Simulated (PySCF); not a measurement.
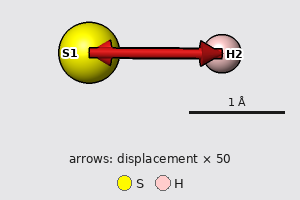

This is a relaxation of HS (charge −1). The starting structure is drawn; red arrows show the displacements, 50 times their true length. The two geometries are superimposed by the best rigid fit.

The picture is a ball-and-stick view, seen at a tilt.

The start comes from GFN2-xTB. Its atoms were then displaced at random by about 0.03 Å.

Theory: PBE0-D3(BJ)/def2-SVP geometry optimisation, gas phase (PySCF 2.14.0, density-fitted response routines). 

Question: Describe the change and its energy.

Answer: The energy falls by 0.85 kcal/mol in 2 geometry steps. The largest moves after the best rigid fit, 0.029 Å, are those of S1 and H2. By element the largest moves are S 0.029 Å, H 0.029 Å. Among the contacts that change: S1–H2 1.418 → 1.360 Å.

Limits of the set-up: the basis has no diffuse functions, which an anion needs.

Run time: the PBE0-D3(BJ)/def2-SVP geometry optimisation behind this (2 atoms in its input) took 0.69 s of wall time on one thread of Arm Neoverse V1, with a peak memory of 0.2 GiB. The host was shared with other jobs, which can slow a run.
